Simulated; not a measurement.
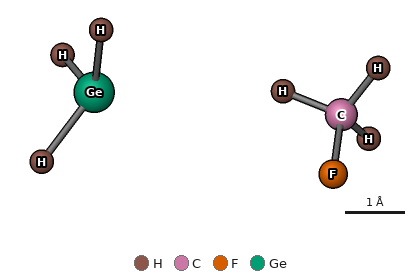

Fig. 1: The starting structure (ball-and-stick view, seen at a tilt). Sticks mark near contacts. Bond lengths as drawn: C–F 1.38 Å, C–H 1.09 Å and Ge–H 1.54 Å.

**Nudged elastic band, with input and output: CH6FGe**

CH6FGe, multiplicity 2, computed with UKS PBE0-D4/def2-mTZVP.

It belongs to a series of runs on one base structure; here: band between the two ends.

### Log
```
Engine: dft, x86_64-unknown-linux-gnu
Functional definition: PBE0
  parameter a = 0.25
  parameter kappa = 0.804
  parameter beta = 0.06672455060314922
  exchange = (1 - a)*pbe_x(kappa = kappa, mu = beta*pi^2/3) + a*exact_x
  correlation = pbe_c(beta = beta)
933 factors; integrals over basis functions are off by at most 5.8e-4 eV
mean field evaluation 1: about -60355.8710 eV, gradient 2.4e1 eV
mean field evaluation 2: about -60356.0893 eV, gradient 2.4e1 eV
mean field evaluation 4: about -60358.0867 eV, gradient 1.3e0 eV
mean field evaluation 8: about -60358.1324 eV, gradient 4.4e-2 eV
mean field evaluation 16: about -60358.1324 eV, gradient 2.0e-5 eV
mean field -60358.13236036 eV, -2218.1204520318 hartree, gradient 2.0e-5 eV, S^2 0.751693; 0 other end points of the search recorded, 0 dependent functions left out
the calculation of the forces begins
reference -60358.13239412 eV, -2218.1204532724 hartree; 27, 26 occupied and 65, 66 virtual orbitals, 933 factors
932 factors; integrals over basis functions are off by at most 8.3e-4 eV
mean field evaluation 32: about -60357.3400 eV, gradient 2.8e-5 eV
mean field -60357.34000536 eV, -2218.0913335227 hartree, gradient 2.8e-5 eV, S^2 0.754008; 0 other end points of the search recorded, 0 dependent functions left out
[... from here on the field's lines of each further geometry are left out, up to the last ...]
NEB iter   1: max|band force component| = 3.348e0 eV/Å  barrier→ = 1.3212 eV  barrier← = 0.5272 eV  Δτ_max = 0.2000 Å  (222 SCF iters)
NEB iter   2: max|band force component| = 2.172e0 eV/Å  barrier→ = 1.0039 eV  barrier← = 0.2100 eV  Δτ_max = 0.1281 Å  (190 SCF iters)
NEB iter   3: max|band force component| = 1.951e0 eV/Å  barrier→ = 0.9701 eV  barrier← = 0.1762 eV  Δτ_max = 0.0553 Å  (189 SCF iters)
NEB iter   4: max|band force component| = 7.053e-1 eV/Å  barrier→ = 0.9957 eV  barrier← = 0.2018 eV  Δτ_max = 0.0595 Å  (186 SCF iters)
NEB iter   5: max|band force component| = 2.523e-1 eV/Å  barrier→ = 0.9685 eV  barrier← = 0.1746 eV  Δτ_max = 0.0645 Å  (188 SCF iters)
NEB iter   6: max|band force component| = 1.507e-1 eV/Å  barrier→ = 0.9600 eV  barrier← = 0.1661 eV  Δτ_max = 0.1105 Å  (182 SCF iters)
NEB iter   7: max|band force component| = 2.384e-1 eV/Å  barrier→ = 0.9672 eV  barrier← = 0.1733 eV  Δτ_max = 0.0553 Å  (176 SCF iters)
NEB iter   8: max|band force component| = 1.334e-1 eV/Å  barrier→ = 0.9632 eV  barrier← = 0.1693 eV  Δτ_max = 0.0553 Å  (188 SCF iters)
NEB iter   9: max|band force component| = 1.045e-1 eV/Å  barrier→ = 0.9698 eV  barrier← = 0.1759 eV  Δτ_max = 0.0552 Å  (190 SCF iters)
NEB iter  10: max|band force component| = 1.476e-1 eV/Å  barrier→ = 0.9644 eV  barrier← = 0.1705 eV  Δτ_max = 0.0276 Å  (178 SCF iters)
NEB iter  11: max|band force component| = 1.846e-1 eV/Å  barrier→ = 0.9679 eV  barrier← = 0.1739 eV  Δτ_max = 0.0138 Å  (163 SCF iters)
NEB iter  12: max|band force component| = 1.593e-1 eV/Å  barrier→ = 0.9662 eV  barrier← = 0.1723 eV  Δτ_max = 0.0138 Å  (156 SCF iters)
NEB iter  13: max|band force component| = 1.164e-1 eV/Å  barrier→ = 0.9653 eV  barrier← = 0.1714 eV  Δτ_max = 0.0138 Å  (156 SCF iters)
NEB iter  14: max|band force component| = 6.567e-2 eV/Å  barrier→ = 0.9652 eV  barrier← = 0.1713 eV  Δτ_max = 0.0138 Å  (158 SCF iters)
the calculation of the forces begins
reference -60357.33321428 eV, -2218.0910839550 hartree; 27, 26 occupied and 65, 66 virtual orbitals, 933 factors
933 factors; integrals over basis functions are off by at most 6.0e-4 eV
mean field -60357.14889886 eV, -2218.0843104882 hartree, gradient 2.8e-5 eV, S^2 0.757147; 1 other end points of the search recorded, 0 dependent functions left out
the calculation of the forces begins
reference -60357.14892993 eV, -2218.0843116299 hartree; 27, 26 occupied and 65, 66 virtual orbitals, 933 factors
NEB iter  15: max|band force component| = 3.461e-2 eV/Å  barrier→ = 0.9650 eV  barrier← = 0.1711 eV  Δτ_max = 0.0000 Å  (325 SCF iters)
```

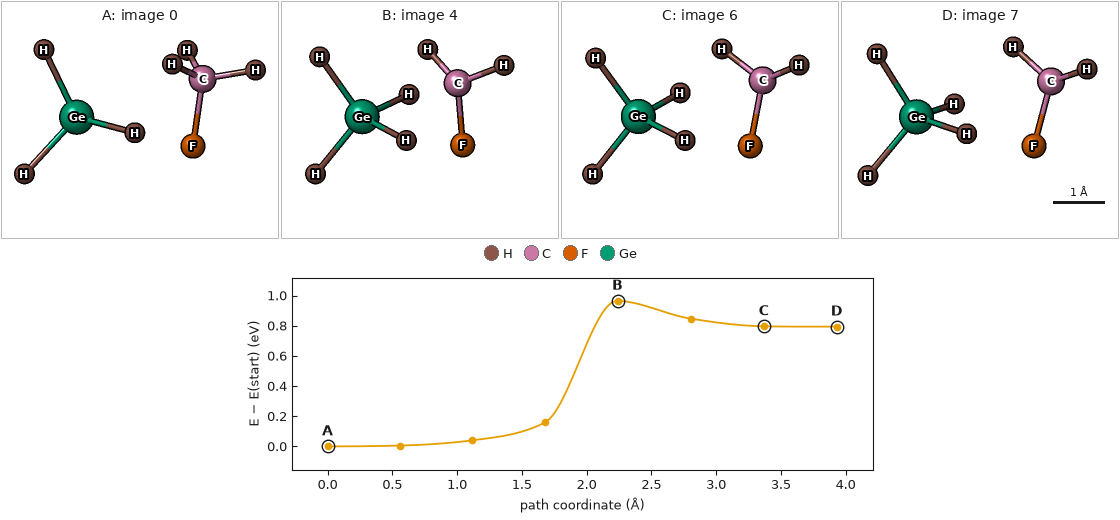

Fig. 2: Images of the last band (counted from 0; ball-and-stick, seen at a tilt) above the energy along the path; the line is a cubic interpolation that uses the forces. The highest image is number 4, 0.965 eV above the start and 0.171 eV above the end; the end lies 0.794 eV above the start. The path is 3.93 Å long. The band converged in 15 iterations.

```
Total energy: -60357.23992168 eV, -2218.0876555152 hartree
Atom 0 at    -0.089985     0.145943     0.008817 Å, force     0.005632    -0.006555     0.007994 eV/Å
Atom 1 at    -0.734025     0.475177    -1.503481 Å, force     0.003495    -0.007292    -0.044604 eV/Å
Atom 2 at    -0.331208    -0.569690    -2.248440 Å, force    -0.009175     0.003853    -0.003426 eV/Å
Atom 3 at     0.627004    -0.361697     1.377824 Å, force     0.017265    -0.011432     0.040046 eV/Å
Atom 4 at    -0.239817     1.404111    -1.769435 Å, force    -0.010329     0.020188    -0.012500 eV/Å
Atom 5 at    -1.801307     0.475225    -1.307003 Å, force    -0.021110     0.006727    -0.015404 eV/Å
Atom 6 at     2.089515     0.117766     1.402227 Å, force     0.005517    -0.002529     0.009928 eV/Å
Atom 7 at    -0.112866     0.211800     2.600779 Å, force     0.006762    -0.002581     0.010207 eV/Å
Atom 8 at     0.592688    -1.898637     1.438712 Å, force     0.001942    -0.000380     0.007760 eV/Å
Dipole moment:    -0.162864     0.275174     0.010566 e Å
this run last wrote the band of iteration 15 to [file]
```

### The last band as extended XYZ (Å, eV, eV/Å)
```
9
Properties=species:S:1:pos:R:3:forces:R:3 image=0 energy=-60358.20490
H    -0.6817    0.6950   -0.6520   -0.0053   0.0093   0.0022
C    -0.8785    0.6519   -1.7258    0.0087  -0.0196  -0.0109
F    -0.3776   -0.5334   -2.2256    0.0008   0.0055   0.0075
Ge    0.8764   -0.7237    1.8852   -0.0035   0.0016  -0.0017
H    -0.3863    1.4878   -2.2271   -0.0016   0.0033   0.0017
H    -1.9545    0.6906   -1.9074   -0.0010   0.0023   0.0015
H     2.2236   -0.0161    1.6410    0.0001   0.0002  -0.0026
H     0.0948   -0.0329    3.0214    0.0029  -0.0012   0.0048
H     1.0837   -2.2190    2.1902   -0.0011  -0.0012  -0.0026
9
Properties=species:S:1:pos:R:3:forces:R:3 image=1 energy=-60358.19936
H    -0.4804    0.5381   -0.6438   -0.0058   0.0175   0.0146
C    -0.8332    0.5880   -1.6766   -0.0101  -0.0124  -0.0445
F    -0.3784   -0.5235   -2.3579   -0.0068   0.0138   0.0074
Ge    0.8367   -0.5866    1.8425    0.0062  -0.0103   0.0148
H    -0.4449    1.4878   -2.1584   -0.0010  -0.0023  -0.0025
H    -1.9252    0.5978   -1.6934    0.0064  -0.0021  -0.0070
H     2.2573   -0.0058    1.7067    0.0014  -0.0018   0.0049
H     0.1011    0.0276    3.0500    0.0082  -0.0047   0.0083
H     0.8670   -2.1235    1.9309    0.0015   0.0021   0.0040
9
Properties=species:S:1:pos:R:3:forces:R:3 image=2 energy=-60358.16455
H    -0.4062    0.4021   -0.5271   -0.0293   0.0353  -0.0371
C    -0.7740    0.5173   -1.5525   -0.0005   0.0026  -0.0133
F    -0.3516   -0.5634   -2.2985   -0.0117   0.0017  -0.0135
Ge    0.7827   -0.4742    1.6997    0.0182  -0.0091   0.0365
H    -0.3691    1.4348   -1.9836   -0.0155   0.0109  -0.0338
H    -1.8651    0.5500   -1.5449   -0.0150   0.0020  -0.0424
H     2.2305    0.0444    1.6307    0.0139  -0.0141   0.0330
H     0.0311    0.0999    2.9152    0.0250  -0.0186   0.0390
H     0.7217   -2.0107    1.6610    0.0149  -0.0105   0.0316
9
Properties=species:S:1:pos:R:3:forces:R:3 image=3 energy=-60358.04629
H    -0.2897    0.2691   -0.4086   -0.1912   0.1192  -0.4087
C    -0.7055    0.4598   -1.4236    0.0346  -0.0001   0.1033
F    -0.3333   -0.5736   -2.2540   -0.0042  -0.0098  -0.0164
Ge    0.7093   -0.4122    1.5429    0.0818  -0.0485   0.1582
H    -0.2970    1.3988   -1.8037   -0.0473   0.0043  -0.0345
H    -1.7949    0.5032   -1.3573    0.0007   0.0256  -0.0570
H     2.1524    0.1097    1.4763    0.0614  -0.0184   0.0751
H    -0.0773    0.1901    2.7173    0.0304  -0.0177   0.1104
H     0.6360   -1.9448    1.5107    0.0338  -0.0545   0.0698
9
Properties=species:S:1:pos:R:3:forces:R:3 image=4 energy=-60357.23989
H    -0.0900    0.1459    0.0088    0.0056  -0.0066   0.0080
C    -0.7340    0.4752   -1.5035    0.0035  -0.0073  -0.0446
F    -0.3312   -0.5697   -2.2484   -0.0092   0.0039  -0.0034
Ge    0.6270   -0.3617    1.3778    0.0173  -0.0114   0.0400
H    -0.2398    1.4041   -1.7694   -0.0103   0.0202  -0.0125
H    -1.8013    0.4752   -1.3070   -0.0211   0.0067  -0.0154
H     2.0895    0.1178    1.4022    0.0055  -0.0025   0.0099
H    -0.1129    0.2118    2.6008    0.0068  -0.0026   0.0102
H     0.5927   -1.8986    1.4387    0.0019  -0.0004   0.0078
9
Properties=species:S:1:pos:R:3:forces:R:3 image=5 energy=-60357.35819
H    -0.0213    0.1317    0.2448    0.0178  -0.0041   0.0579
C    -0.8466    0.5566   -1.7593   -0.0201   0.0136  -0.0663
F    -0.3610   -0.5506   -2.3279   -0.0132   0.0075  -0.0172
Ge    0.6797   -0.4009    1.5088    0.0143  -0.0062   0.0317
H    -0.2899    1.4612   -1.9568   -0.0111   0.0206  -0.0486
H    -1.8930    0.5215   -1.4927   -0.0326   0.0022  -0.0456
H     2.1423    0.0691    1.5139    0.0149  -0.0106   0.0275
H    -0.0394    0.1468    2.7514    0.0193  -0.0131   0.0383
H     0.6292   -1.9354    1.5177    0.0106  -0.0100   0.0222
9
Properties=species:S:1:pos:R:3:forces:R:3 image=6 energy=-60357.40897
H    -0.0145    0.0886    0.4023   -0.0006   0.0069   0.0166
C    -0.9895    0.6467   -2.1349   -0.0045   0.0093  -0.0137
F    -0.3710   -0.5138   -2.3702   -0.0017  -0.0010  -0.0019
Ge    0.7272   -0.4420    1.6364    0.0010  -0.0022   0.0022
H    -0.3350    1.5048   -2.0586   -0.0025  -0.0010  -0.0067
H    -1.9374    0.5627   -1.6201   -0.0005  -0.0036  -0.0081
H     2.1859    0.0364    1.5997    0.0022  -0.0025   0.0021
H     0.0478    0.0928    2.9062    0.0043  -0.0034   0.0059
H     0.6864   -1.9762    1.6392    0.0023  -0.0025   0.0037
9
Properties=species:S:1:pos:R:3:forces:R:3 image=7 energy=-60357.41098
H     0.0156   -0.1870    0.4269   -0.0006  -0.0002   0.0013
C    -1.0351    0.7347   -2.2481   -0.0084   0.0165   0.0185
F    -0.5082   -0.4740   -2.4632   -0.0043   0.0111   0.0032
Ge    0.7709   -0.5074    1.7239    0.0000   0.0005   0.0002
H    -0.3142    1.5378   -2.1618   -0.0154  -0.0228  -0.0051
H    -1.9979    0.7312   -1.7525    0.0284  -0.0045  -0.0175
H     2.1801    0.0998    1.6588   -0.0001   0.0000  -0.0008
H     0.0140    0.0939    2.9179    0.0006  -0.0003   0.0007
H     0.8748   -2.0289    1.8981   -0.0002  -0.0002  -0.0006
```

This output came from the following input.

### Input file
```yaml
crystal:
  periodic: [false, false, false]
  atoms:
    - { symbol: H, position_ang: [-0.681684, 0.695004, -0.652031] }
    - { symbol: C, position_ang: [-0.878458, 0.651891, -1.725781] }
    - { symbol: F, position_ang: [-0.377597, -0.533438, -2.225555] }
    - { symbol: Ge, position_ang: [0.876356, -0.723734, 1.885225] }
    - { symbol: H, position_ang: [-0.386301, 1.487771, -2.22714] }
    - { symbol: H, position_ang: [-1.954454, 0.690578, -1.907355] }
    - { symbol: H, position_ang: [2.22361, -0.016117, 1.64105] }
    - { symbol: H, position_ang: [0.094825, -0.032948, 3.021372] }
    - { symbol: H, position_ang: [1.083703, -2.219008, 2.190215] }
magnetization:
  spin_polarized: true
  initial_magnetization: 1
basis:
  gaussian: { orbitals: def2-mTZVP }
hamiltonian:
  xc: pbe0
  dispersion: d4
neb:
  order_check: false
  images: 6
  f_tol: 0.05
  max_iterations: 55
  climbing: false
  final_atoms:
    - { symbol: H, position_ang: [0.01562616, -0.18698899, 0.42693411] }
    - { symbol: C, position_ang: [-1.03512794, 0.73466105, -2.24813516] }
    - { symbol: F, position_ang: [-0.50821145, -0.47402638, -2.46324168] }
    - { symbol: Ge, position_ang: [0.77087827, -0.50736102, 1.72389977] }
    - { symbol: H, position_ang: [-0.31420218, 1.53784266, -2.16176947] }
    - { symbol: H, position_ang: [-1.99788986, 0.73117992, -1.7524537] }
    - { symbol: H, position_ang: [2.18010461, 0.09977288, 1.65879508] }
    - { symbol: H, position_ang: [0.01402572, 0.09386078, 2.91791853] }
    - { symbol: H, position_ang: [0.87479667, -2.0289419, 1.89805251] }
  initial_path:
    images:
      - { positions_ang: [[-0.681684, 0.695004, -0.652031], [-0.878458, 0.651891, -1.725781], [-0.377597, -0.533438, -2.225555], [0.876356, -0.723734, 1.885225], [-0.386301, 1.487771, -2.22714], [-1.954454, 0.690578, -1.907355], [2.22361, -0.016117, 1.64105], [0.094825, -0.032948, 3.021372], [1.083703, -2.219008, 2.190215]] }
      - { positions_ang: [[-0.56079935, 0.52926608, -0.54012752], [-0.83772759, 0.61480398, -1.66080059], [-0.40237888, -0.52546415, -2.25720262], [0.80428157, -0.66524455, 1.74986895], [-0.32861703, 1.46395422, -2.10667176], [-1.91306913, 0.68295314, -1.7687964], [2.15949623, 0.02835531, 1.57981934], [0.04645487, 0.01108632, 2.90251165], [1.03235931, -2.13971134, 2.10139895]] }
      - { positions_ang: [[-0.43991469, 0.36352816, -0.42822404], [-0.79699719, 0.57771696, -1.59582017], [-0.42716076, -0.51749031, -2.28885023], [0.73220714, -0.60675511, 1.6145129], [-0.27093306, 1.44013744, -1.98620353], [-1.87168426, 0.67532827, -1.63023781], [2.09538245, 0.07282762, 1.51858868], [-0.00191526, 0.05512064, 2.78365129], [0.98101563, -2.06041467, 2.01258291]] }
      - { positions_ang: [[-0.31903004, 0.19779024, -0.31632055], [-0.75626678, 0.54062994, -1.53083976], [-0.45194264, -0.50951646, -2.32049785], [0.66013271, -0.54826566, 1.47915685], [-0.21324908, 1.41632066, -1.86573529], [-1.83029939, 0.66770341, -1.49167921], [2.03126868, 0.11729993, 1.45735801], [-0.0502854, 0.09915496, 2.66479094], [0.92967194, -1.98111801, 1.92376686]] }
      - { positions_ang: [[-0.2194143, 0.07179124, -0.16218268], [-0.7786482, 0.55245423, -1.60546178], [-0.47060185, -0.50102909, -2.35445309], [0.64506447, -0.51735524, 1.45611039], [-0.20294925, 1.42347375, -1.85639664], [-1.83650452, 0.67350369, -1.46955046], [2.02505362, 0.13385563, 1.45989303], [-0.06182815, 0.1172705, 2.65001187], [0.89982818, -1.95396571, 1.88202936]] }
      - { positions_ang: [[-0.14106748, -0.01446884, 0.03418958], [-0.86414145, 0.61318984, -1.81968624], [-0.48313838, -0.49202819, -2.39071596], [0.6870024, -0.51402383, 1.54537352], [-0.24003356, 1.46159672, -1.95818759], [-1.89029963, 0.6927291, -1.56385154], [2.07673729, 0.12249471, 1.52619371], [-0.03654353, 0.10946726, 2.73931409], [0.89148434, -1.97895777, 1.88737041]] }
      - { positions_ang: [[-0.06272066, -0.10072891, 0.23056185], [-0.94963469, 0.67392544, -2.0339107], [-0.49567492, -0.48302729, -2.42697882], [0.72894034, -0.51069242, 1.63463665], [-0.27711787, 1.49971969, -2.05997853], [-1.94409474, 0.71195451, -1.65815262], [2.12842095, 0.11113379, 1.5924944], [-0.0112589, 0.10166402, 2.82861631], [0.8831405, -2.00394984, 1.89271146]] }
      - { positions_ang: [[0.01562616, -0.18698899, 0.42693411], [-1.03512794, 0.73466105, -2.24813516], [-0.50821145, -0.47402638, -2.46324168], [0.77087827, -0.50736102, 1.72389977], [-0.31420218, 1.53784266, -2.16176947], [-1.99788986, 0.73117992, -1.7524537], [2.18010461, 0.09977288, 1.65879508], [0.01402572, 0.09386078, 2.91791853], [0.87479667, -2.0289419, 1.89805251]] }
```

Run as:
```bash
dft run input.yaml --threads 2 --pin off --max-ram 3072MiB --backend cpu --events-out ev --progress --plain --runs-dir out
```

### Key numbers

```csv
quantity,value
outcome,converged
"highest image above the start",0.965 eV
"highest image above the end",0.171 eV
hardware,"2 threads of Intel Xeon @ 2.50GHz (Skylake/Cascade Lake), 128 GiB of memory available, shared host"
wall time,5 min (CPU time 9.6 min)
peak memory,0.28 GiB
```

Whether the highest image is a saddle point, and of what order, was not checked.
